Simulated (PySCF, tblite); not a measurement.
# C2H3Cl3: changes of charge

Aim: compute the changes of charge of C2H3Cl3 (`ClCC(Cl)Cl`).

Computed with tblite 0.8.0 and PySCF 2.14.0 and routines of our own; the level stands in each step. Atoms count from 0.

## Step 1: The starting structure

8 atoms, charge 0, multiplicity 1; geometry from: start built from the parent or by distance geometry.

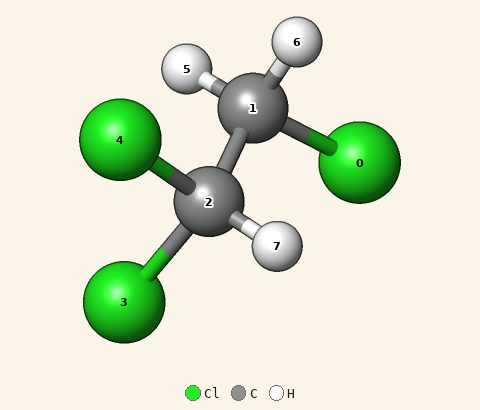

The starting geometry (chlorine green, carbon grey, hydrogen white).

## Step 2: Geometry optimisation with GFN2-xTB

The job: settings as JSON, then the geometry in Å.

```
{"job": {"kind": "relax", "xc": "GFN2-xTB", "basis": "xTB"}, "charge": 0, "multiplicity": 1}
Cl     1.873300    -1.075800     0.430500
C      0.733600     0.184700    -0.220700
C     -0.677700    -0.068200     0.249500
Cl    -1.386700    -1.522000    -0.504600
Cl    -1.711800     1.331600    -0.211700
H      0.828000     0.178400    -1.297500
H      1.113900     1.141700     0.166800
H     -0.754500    -0.151500     1.338500
```

Run with:

```sh
$ OMP_NUM_THREADS=1 python redox_run.py task.json out
```

One launch serves the whole session: the jobs run in the order shown.

Output:

```text
step      E/eV     max force
  0    -529.32832    0.787
  1    -529.34311    0.434
  2    -529.35076    0.197
  3    -529.35390    0.241
  4    -529.35747    0.197
  5    -529.35964    0.146
  6    -529.36109    0.095
  7    -529.36188    0.079
  8    -529.36225    0.055
  9    -529.36245    0.042
 10    -529.36260    0.030
 11    -529.36271    0.032
 12    -529.36276    0.020
 13    -529.36280    0.020
 14    -529.36283    0.019
 15    -529.36287    0.023
 16    -529.36291    0.021
 17    -529.36293    0.015
 18    -529.36295    0.012
 19    -529.36296    0.010
 20    -529.36296    0.007
```

Step by step:

```tsv
step	energy from step 0 (eV)	largest force (eV/Å)
0	0.0000	0.7868
1	-0.0148	0.4344
2	-0.0224	0.1968
3	-0.0256	0.2410
4	-0.0292	0.1974
5	-0.0313	0.1462
6	-0.0328	0.0952
7	-0.0336	0.0785
8	-0.0339	0.0552
9	-0.0341	0.0424
10	-0.0343	0.0299
11	-0.0344	0.0316
12	-0.0344	0.0203
13	-0.0345	0.0195
14	-0.0345	0.0190
15	-0.0346	0.0227
16	-0.0346	0.0209
17	-0.0346	0.0151
18	-0.0346	0.0117
19	-0.0346	0.0100
20	-0.0346	0.0068
```

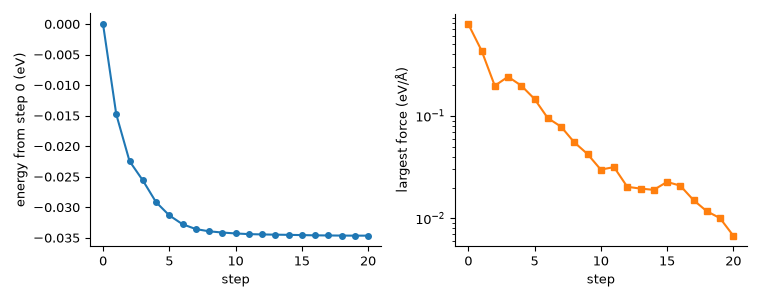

Energy and force, step by step.

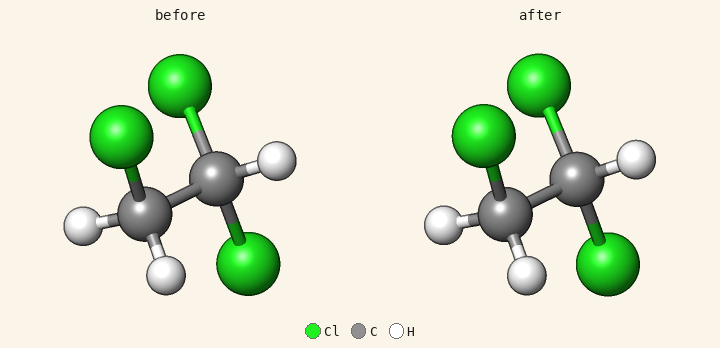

Before and after, at one scale.

Distances of close pairs at the start and the end, largest changes first:

```tsv
bond	before (Å)	after (Å)	change (Å)
Cl0–C1	1.820	1.779	-0.041
C2–Cl4	1.800	1.781	-0.019
C1–H6	1.100	1.091	-0.010
C1–H5	1.081	1.090	+0.009
C2–Cl3	1.785	1.776	-0.008
C1–C2	1.509	1.514	+0.006
C2–H7	1.095	1.092	-0.003
```

The next job starts from the end point, and lists it.

## Step 3: Harmonic vibrations with GFN2-xTB

The job: settings as JSON, then the geometry in Å.

```
{"job": {"kind": "ir", "xc": "GFN2-xTB", "basis": "xTB"}, "charge": 0, "multiplicity": 1}
Cl     1.809574    -1.078035     0.426050
C      0.742248     0.192979    -0.215291
C     -0.677892    -0.055768     0.248177
Cl    -1.335254    -1.530619    -0.492447
Cl    -1.684607     1.340480    -0.209971
H      0.808301     0.170756    -1.303317
H      1.101112     1.149942     0.165540
H     -0.745368    -0.170910     1.332129
```

Output:

```text
mode    cm-1     km/mol
  1      77.8      3.65
  2     161.6      3.85
  3     228.7      4.80
  4     306.0      1.10
  5     364.8      2.85
  6     630.5      9.36
  7     687.4     23.83
  8     749.2     13.91
  9     916.5      2.25
 10    1042.2      0.29
 11    1105.7      2.19
 12    1146.8     49.99
 13    1199.9      8.15
 14    1242.0      4.74
 15    1414.6     11.61
 16    2943.2      2.45
 17    2977.6      2.66
 18    2989.9      4.20
ZPE 120.729  H(298)-E 139.041  G(298)-E 38.504 kJ/mol  S 337.20 J/(mol K)
```

Which atoms move in the most intense modes:

```tsv
cm⁻¹	km/mol	atoms
229	4.8	Cl4 35 %, Cl3 33 %, Cl0 18 %
630	9.4	C2 56 %, Cl3 24 %
687	23.8	C2 54 %, C1 17 %, Cl4 15 %
749	13.9	C1 53 %, C2 20 %, Cl0 13 %
1147	50.0	H7 91 %
1200	8.2	H6 48 %, H7 34 %
1242	4.7	H5 42 %, H7 28 %, C1 13 %, H6 11 %
1415	11.6	H5 47 %, H6 45 %
```

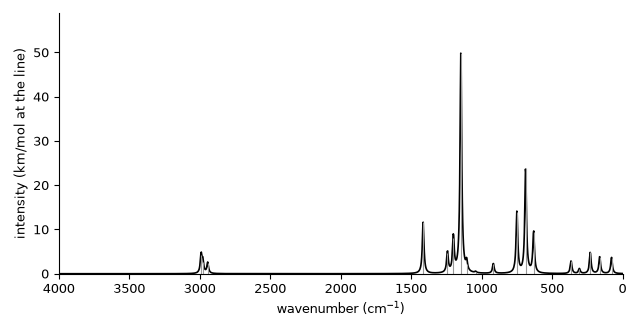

The infrared spectrum from these modes, unscaled. Lines are broadened to a width of 14 cm⁻¹ (Lorentzian).

## Step 4: Relaxing the molecule at PBE0-D3(BJ)/def2-SVP

Settings changed since step 3:

```diff
@@ -1,2 +1,2 @@
-{"job": {"kind": "ir", "xc": "GFN2-xTB", "basis": "xTB"}, "charge": 0, "multiplicity": 1}
+{"job": {"xc": "PBE0", "basis": "def2-SVP", "d3": "d3bj", "grid": 1, "kind": "geom"}, "charge": 0, "multiplicity": 1}
 Cl     1.809574    -1.078035     0.426050
```

Output:

```text
step   0  E = -1457.58269760  max force = 0.010058
step   1  E = -1457.58315864  max force = 0.002935
step   2  E = -1457.58318296  max force = 0.000185
step   3  E = -1457.58318007  max force = 0.000224
step   4  E = -1457.58317345  max force = 0.000379
step   5  E = -1457.58317427  max force = 0.000103
optimisation converged
```

Wall time 19 s (1 thread of Arm Neoverse V2, shared host).

Relaxation path:

```tsv
step	energy from step 0 (eV)	largest force component (eV/Å)
0	0.0000	0.5172
1	-0.0125	0.1509
2	-0.0132	0.0095
3	-0.0131	0.0115
4	-0.0129	0.0195
5	-0.0130	0.0053
```

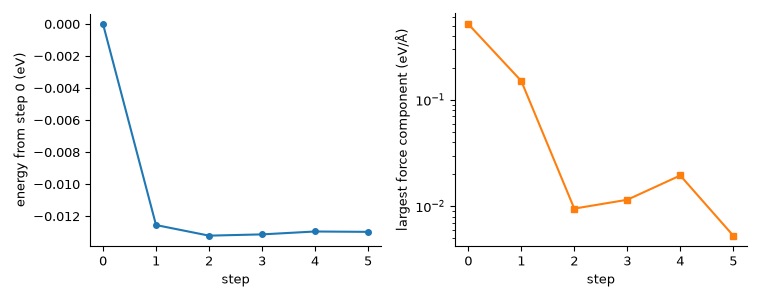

Energy and largest force along the relaxation.

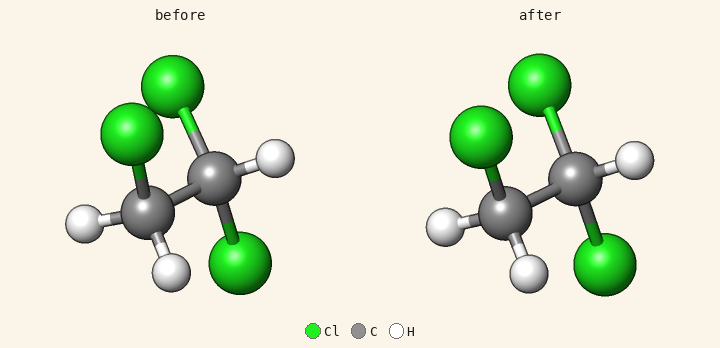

The geometry before (left) and after (right).

Close pairs (by a distance rule), those that changed most:

```tsv
bond	before (Å)	after (Å)	change (Å)
C1–H5	1.090	1.098	+0.008
C1–H6	1.091	1.098	+0.007
C2–Cl3	1.776	1.771	-0.006
C2–H7	1.092	1.097	+0.005
Cl0–C1	1.779	1.775	-0.004
C1–C2	1.514	1.513	-0.001
C2–Cl4	1.781	1.782	+0.000
```

The end geometry stands in the next job.

```tsv
at the end point	value
point group (found at 0.08 Å tolerance)	C1
rotational constants (GHz, main isotopes)	3.560, 1.477, 1.079
dipole moment (D)	1.30
```

## Step 5: Harmonic vibrations (C2H3Cl3): PBE0-D3(BJ)/def2-SVP

The job: settings as JSON, then the geometry in Å.

```
{"job": {"xc": "PBE0", "basis": "def2-SVP", "d3": "d3bj", "grid": 2, "kind": "hessian"}, "charge": 0, "multiplicity": 1}
Cl     1.856070    -1.087777     0.266229
C      0.728240     0.179718    -0.255213
C     -0.665080    -0.064312     0.283101
Cl    -1.372751    -1.547242    -0.376851
Cl    -1.665935     1.355953    -0.111457
H      0.706822     0.207371    -1.352910
H      1.094760     1.141646     0.127116
H     -0.659479    -0.165412     1.375468
```

Output:

```text
coarse grid: 8904 points
cycle   1  E = -1457.3901438950  dE =  4.538e-01  |g| = 4.104e-01  |ddm| = 2.875e+00
cycle   2  E = -1457.3262532882  dE =  6.389e-02  |g| = 6.660e-01  |ddm| = 1.173e+00
cycle   3  E = -1457.4359239301  dE = -1.097e-01  |g| = 3.761e-02  |ddm| = 7.011e-01
cycle   4  E = -1457.4362571907  dE = -3.333e-04  |g| = 1.120e-02  |ddm| = 6.902e-02
cycle   5  E = -1457.4362885258  dE = -3.134e-05  |g| = 1.894e-03  |ddm| = 1.721e-02
cycle   6  E = -1457.4362894378  dE = -9.120e-07  |g| = 5.515e-04  |ddm| = 4.059e-03
final grid: 73776 points
cycle   7  E = -1457.5831645763  dE = -1.295e-05  |g| = 4.848e-03  |ddm| = 1.537e-02
cycle   8  E = -1457.5831601336  dE =  4.443e-06  |g| = 6.419e-03  |ddm| = 1.067e-02
cycle   9  E = -1457.5831704808  dE = -1.035e-05  |g| = 9.257e-04  |ddm| = 6.518e-03
cycle  10  E = -1457.5831706968  dE = -2.160e-07  |g| = 1.187e-04  |ddm| = 1.343e-03
cycle  11  E = -1457.5831707001  dE = -3.266e-09  |g| = 3.261e-05  |ddm| = 1.506e-04
cycle  12  E = -1457.5831707003  dE = -2.478e-10  |g| = 8.662e-06  |ddm| = 4.156e-05
cycle  13  E = -1457.5831707004  dE = -1.273e-11  |g| = 1.552e-06  |ddm| = 1.591e-05
converged SCF energy = -1457.5831707004

mode    cm-1
  1     113.9
  2     181.0
  3     259.2
  4     341.7
  5     396.2
  6     690.4
  7     768.6
  8     810.9
  9     944.9
 10    1090.5
 11    1169.6
 12    1217.6
 13    1277.1
 14    1330.2
 15    1445.3
 16    3116.4
 17    3165.3
 18    3197.8
ZPE 128.699  H(298)-E 146.152  G(298)-E 47.252 kJ/mol  S 331.71 J/(mol K)
```

Run time: 1.9 min. Hardware: 1 thread of Arm Neoverse V2, shared host; peak memory 1.4 GiB.

Zero-point energy 128.70 kJ/mol (xTB gave 120.73).

## Step 6: Single point (C2H3Cl3): wB97X-D3(BJ)/ma-def2-TZVP

Geometry: PBE0-D3(BJ)/def2-SVP.

Settings changed since step 5:

```diff
@@ -1,2 +1,2 @@
-{"job": {"xc": "PBE0", "basis": "def2-SVP", "d3": "d3bj", "grid": 2, "kind": "hessian"}, "charge": 0, "multiplicity": 1}
+{"job": {"kind": "sp", "xc": "wB97X", "basis": "ma-def2-TZVP", "d3": "d3bj", "grid": 2}, "charge": 0, "multiplicity": 1}
 Cl     1.856070    -1.087777     0.266229
```

Output:

```text
coarse grid: 8904 points
cycle   1  E = -1458.6537510421  dE =  6.639e-01  |g| = 6.248e-01  |ddm| = 2.014e+00
cycle   2  E = -1458.6398931080  dE =  1.386e-02  |g| = 7.494e-01  |ddm| = 9.581e-01
cycle   3  E = -1458.7648692925  dE = -1.250e-01  |g| = 3.635e-02  |ddm| = 4.415e-01
cycle   4  E = -1458.7654776376  dE = -6.083e-04  |g| = 1.457e-02  |ddm| = 6.978e-02
cycle   5  E = -1458.7655634078  dE = -8.577e-05  |g| = 6.518e-03  |ddm| = 2.635e-02
cycle   6  E = -1458.7655795861  dE = -1.618e-05  |g| = 1.579e-03  |ddm| = 1.191e-02
cycle   7  E = -1458.7655809088  dE = -1.323e-06  |g| = 5.459e-04  |ddm| = 4.322e-03
final grid: 73776 points
cycle   8  E = -1458.7500264532  dE = -4.218e-05  |g| = 7.566e-03  |ddm| = 3.028e-02
cycle   9  E = -1458.7500295042  dE = -3.051e-06  |g| = 3.345e-03  |ddm| = 5.685e-03
cycle  10  E = -1458.7500303979  dE = -8.937e-07  |g| = 2.287e-04  |ddm| = 2.287e-03
cycle  11  E = -1458.7500304096  dE = -1.169e-08  |g| = 1.092e-04  |ddm| = 3.075e-04
cycle  12  E = -1458.7500304127  dE = -3.120e-09  |g| = 3.561e-05  |ddm| = 1.121e-04
converged SCF energy = -1458.7500304127
```

Wall time 13 s (1 thread of Arm Neoverse V2, shared host); peak memory 0.7 GiB.

The fields below are evaluated on a grid from the run's orbitals.

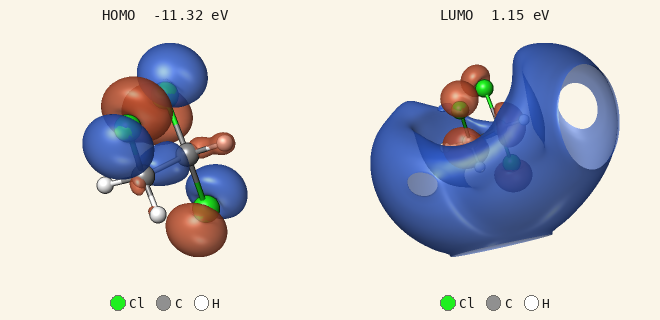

wB97X/ma-def2-TZVP orbitals near the gap, drawn at the value that encloses 70 % of each; the two colours are the two signs. The LUMO is diffuse and is cut off by the edge of the grid.

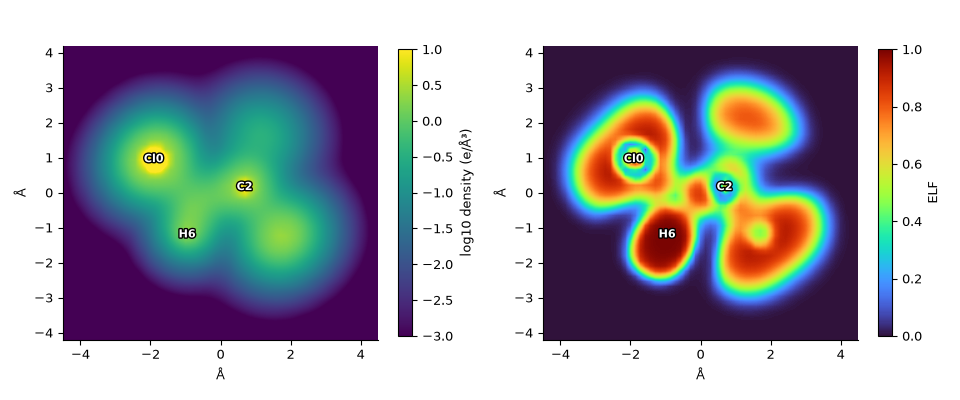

Density (left) and ELF (right) in a plane through or near 3 of the atoms.

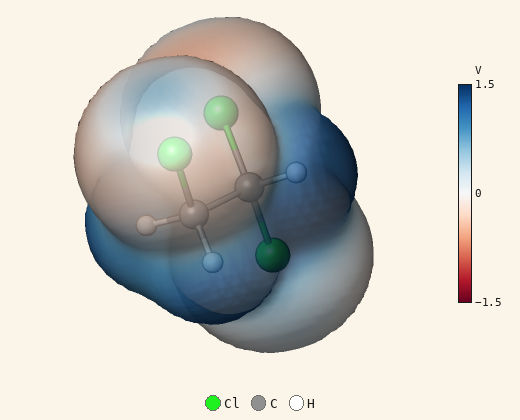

Electrostatic potential on the surface of density 0.002 e/bohr³; red is low, blue high. It runs from -0.55 V near Cl0 to 1.50 V near H7.

## Step 7: Single point (C2H3Cl3+ (doublet)): wB97X-D3(BJ)/ma-def2-TZVP

Geometry: PBE0-D3(BJ)/def2-SVP, that of another charge or spin state.

Settings changed since step 6:

```diff
@@ -1,2 +1,2 @@
-{"job": {"kind": "sp", "xc": "wB97X", "basis": "ma-def2-TZVP", "d3": "d3bj", "grid": 2}, "charge": 0, "multiplicity": 1}
+{"job": {"kind": "sp", "xc": "wB97X", "basis": "ma-def2-TZVP", "d3": "d3bj", "grid": 2}, "charge": 1, "multiplicity": 2}
 Cl     1.856070    -1.087777     0.266229
```

Output:

```text
final grid: 73776 points
cycle   1  E = -1458.3313233375  dE = -4.181e-09  |g| = 2.444e-05  |ddm| = 9.191e-05
converged SCF energy = -1458.3313233375
```

It took 2.5 min on 1 thread of Arm Neoverse V2, shared host; peak memory 0.81 GiB.

## Step 8: Optimising the geometry with GFN2-xTB

This step treats C2H3Cl3+ (doublet), labelled `ClC(Cl)C[Cl+]` (the label fixes atoms and charge, not where charge and spin sit).

The job: settings as JSON, then the geometry in Å.

```
{"job": {"kind": "relax", "xc": "GFN2-xTB", "basis": "xTB"}, "charge": 1, "multiplicity": 2}
Cl     1.872300    -1.093900     0.260900
C      0.717500     0.188400    -0.278200
C     -0.647600    -0.071900     0.286300
Cl    -1.375200    -1.532600    -0.397500
Cl    -1.669200     1.352100    -0.100100
H      0.695800     0.205600    -1.361700
H      1.095200     1.147500     0.116100
H     -0.648000    -0.156400     1.380500
```

Output:

```text
step      E/eV     max force
  0    -514.85099    1.295
  1    -514.88251    0.509
  2    -514.89348    0.173
  3    -514.89543    0.141
  4    -514.89827    0.189
  5    -514.90034    0.128
  6    -514.90146    0.083
  7    -514.90199    0.076
  8    -514.90248    0.099
  9    -514.90290    0.076
 10    -514.90316    0.041
 11    -514.90330    0.035
 12    -514.90342    0.044
 13    -514.90358    0.050
 14    -514.90379    0.055
 15    -514.90405    0.062
 16    -514.90430    0.056
 17    -514.90453    0.041
 18    -514.90475    0.055
 19    -514.90502    0.078
 20    -514.90536    0.074
 21    -514.90567    0.045
 22    -514.90587    0.046
 23    -514.90601    0.043
 24    -514.90619    0.062
 25    -514.90647    0.070
 26    -514.90679    0.063
 27    -514.90700    0.038
 28    -514.90707    0.020
 29    -514.90709    0.018
 30    -514.90711    0.018
 31    -514.90714    0.021
 32    -514.90717    0.017
 33    -514.90718    0.011
 34    -514.90719    0.009
```

Relaxation path: (not every step is listed)

```tsv
step	energy from step 0 (eV)	largest force (eV/Å)
0	0.0000	1.2947
1	-0.0315	0.5092
2	-0.0425	0.1726
3	-0.0444	0.1411
4	-0.0473	0.1886
5	-0.0494	0.1282
6	-0.0505	0.0829
7	-0.0510	0.0758
8	-0.0515	0.0990
10	-0.0522	0.0407
12	-0.0524	0.0441
14	-0.0528	0.0553
16	-0.0533	0.0556
18	-0.0538	0.0554
20	-0.0544	0.0745
22	-0.0549	0.0457
24	-0.0552	0.0616
26	-0.0558	0.0627
28	-0.0561	0.0197
29	-0.0561	0.0178
30	-0.0561	0.0182
31	-0.0562	0.0206
32	-0.0562	0.0171
33	-0.0562	0.0112
34	-0.0562	0.0094
```

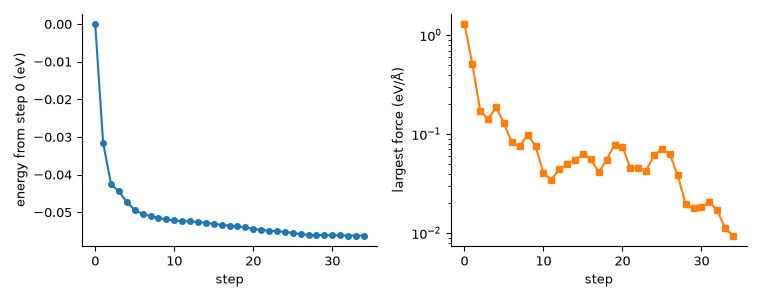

Energy and largest force along the relaxation.

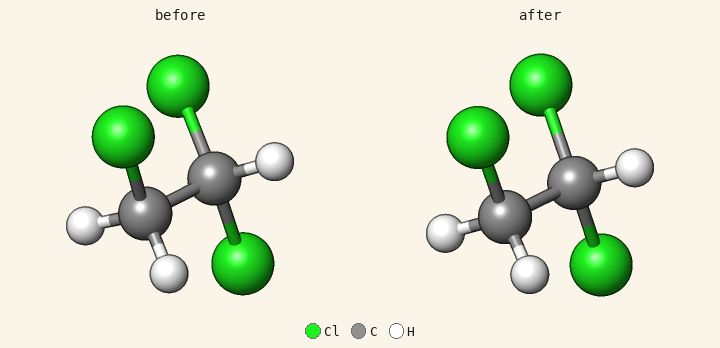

The geometry before (left) and after (right).

Close pairs (by a distance rule), those that changed most:

```tsv
bond	before (Å)	after (Å)	change (Å)
C1–C2	1.500	1.545	+0.045
Cl0–C1	1.808	1.772	-0.036
C2–Cl4	1.795	1.775	-0.019
C1–H5	1.084	1.094	+0.010
C1–H6	1.104	1.094	-0.010
C2–Cl3	1.769	1.776	+0.007
C2–H7	1.097	1.100	+0.003
```

The end geometry stands in the next job.

## Step 9: Vibrational analysis with GFN2-xTB

The job: settings as JSON, then the geometry in Å.

```
{"job": {"kind": "ir", "xc": "GFN2-xTB", "basis": "xTB"}, "charge": 1, "multiplicity": 2}
Cl     1.832872    -1.139993     0.163076
C      0.749830     0.197176    -0.257985
C     -0.682106    -0.045720     0.267846
Cl    -1.349684    -1.585990    -0.311869
Cl    -1.729535     1.326134    -0.147648
H      0.734309     0.275044    -1.349295
H      1.152323     1.116963     0.175611
H     -0.667248    -0.104845     1.366617
```

Output:

```text
mode    cm-1     km/mol
  1      74.8      2.41
  2     155.7      2.00
  3     225.9      2.15
  4     292.8      1.57
  5     342.7      1.72
  6     602.8      5.67
  7     679.0      8.83
  8     732.3      8.50
  9     831.6      4.58
 10     902.1      0.93
 11    1044.2      1.23
 12    1067.8      1.48
 13    1127.2      1.21
 14    1186.5     15.21
 15    1339.4     45.14
 16    2825.2     58.33
 17    2937.7     69.84
 18    2949.6     34.67
ZPE 115.543  H(298)-E 134.253  G(298)-E 31.314 kJ/mol  S 345.26 J/(mol K)
```

The strongest bands and the atoms that carry them (share of the mass-weighted mode):

```tsv
cm⁻¹	km/mol	atoms
603	5.7	C2 52 %, Cl3 27 %
679	8.8	C2 66 %, Cl4 17 %
732	8.5	C1 61 %, Cl0 18 %
1186	15.2	H5 47 %, H6 40 %
1339	45.1	H5 47 %, H6 46 %
2825	58.3	H7 93 %
2938	69.8	H5 85 %
2950	34.7	H6 83 %
```

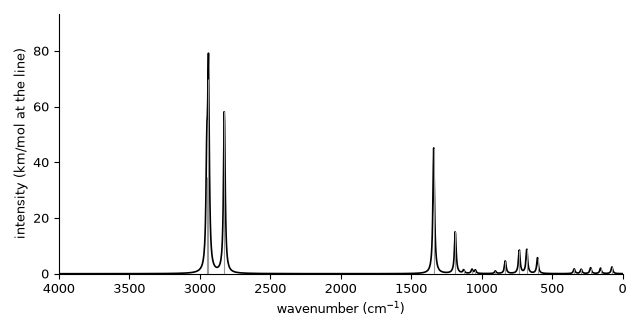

The infrared spectrum from these modes, unscaled. Lines are broadened to a width of 14 cm⁻¹ (Lorentzian).

(Continued in part 2 of 2.)
